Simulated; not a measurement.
# Single-point calculation, with input and output: SiClF2

System: SiClF2, multiplicity 2.
Method: wB97M-V/def2-SVP, UKS.

The geometry was optimised with r2SCAN/def2-SVP.

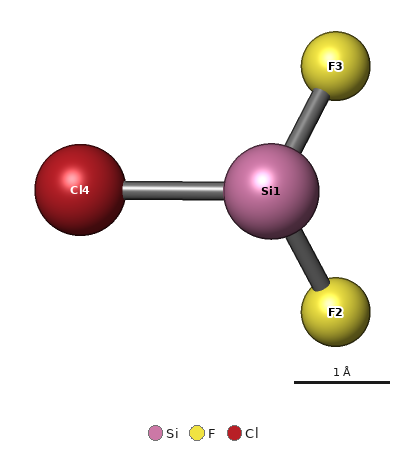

Fig. 1: The structure as given in the input (ball-and-stick view, seen on its broad side; atoms are numbered from 1 in the order of the input). Bond lengths as drawn: Cl–Si 2.06 Å and F–Si 1.61 Å.

## The input
```yaml
crystal:
  periodic: [false, false, false]
  atoms:
    - {symbol: Si, position_ang: [-0.351497, 0.152002, -0.266648]}
    - {symbol: F, position_ang: [-1.513902, -0.935370, -0.538200]}
    - {symbol: F, position_ang: [0.087594, 0.731216, -1.708526]}
    - {symbol: Cl, position_ang: [-1.135794, 1.689652, 0.849774]}
basis:
  gaussian: {orbitals: def2-SVP}
magnetization: {spin_polarized: true, initial_magnetization: 1}
hamiltonian: {xc: {name: wB97M-V}}
```

Run on 1 thread of Arm Neoverse V2, 24 GiB of memory available, shared host.

Command:
```bash
dft run input.yaml --threads 1 --pin off --max-ram 3480MiB --events-out events.jsonl --progress --plain --runs-dir runs
```

## What the program printed
```
Functional definition: wB97M-V
  name "wB97M-V"
  parameter omega = 0.3/bohr
  parameter cx = 0.15
  parameter cx01 = 1.007
  parameter cx10 = 0.259
  parameter css00 = 0.443
  parameter css04 = -1.437
  parameter css10 = -4.535
  parameter css20 = -3.390
  parameter css43 = 4.278
  parameter cos00 = 1.000
  parameter cos10 = 1.358
  parameter cos20 = 2.924
  parameter cos21 = -8.812
  parameter cos60 = -1.390
  parameter cos61 = 9.142
  parameter b = 6.0
  parameter c = 0.01
  gx(w, u) = 1 - cx + cx01*u + cx10*w
  gss(w, u) = css00 + css04*u^4 + css10*w + css20*w^2 + css43*w^4*u^3
  gos(w, u) = cos00 + cos10*w + (cos20 + cos21*u)*w^2 + (cos60 + cos61*u)*w^6
  exchange = spin_sum(e_x_unif_sr(omega)*gx(b97_w, b97_u_x)) + cx*exact_x_sr(omega) + exact_x_lr(omega)
  correlation = spin_sum(e_c_pw_mod_same_spin*gss(b97_w, b97_u_same))
      + integral(e_c_pw_mod_opposite_spin*gos(b97_w_opposite, b97_u_opposite)) + vv10(b, c)
581 factors; integrals over basis functions are off by at most 1.1e-3 eV
148 factors; integrals over basis functions are off by at most 7.4e-6 eV
mean field evaluation 1: about -25821.0284 eV, gradient 2.8e1 eV
mean field evaluation 2: about -25820.8199 eV, gradient 3.2e1 eV
mean field evaluation 4: about -25823.8960 eV, gradient 7.4e-1 eV
mean field evaluation 8: about -25823.9196 eV, gradient 5.5e-2 eV
mean field evaluation 16: about -25823.9197 eV, gradient 5.9e-5 eV
mean field -25823.91965706 eV, -949.0115433154 hartree, gradient 2.9e-5 eV, S^2 0.751137; 0 other end points of the search recorded, 0 dependent functions left out
reference -25823.91968491 eV, -949.0115443391 hartree; 25, 24 occupied and 39, 40 virtual orbitals, 581 factors
Total energy: -25823.91968491 eV, -949.0115443391 hartree
```

## Results in brief

```tsv
quantity	value
outcome	converged
total energy	−949.011544 hartree
basis functions	64
⟨S²⟩	0.751
SCF solution under orbital rotations	stable
wall time	13 s
peak memory	0.26 GiB
```
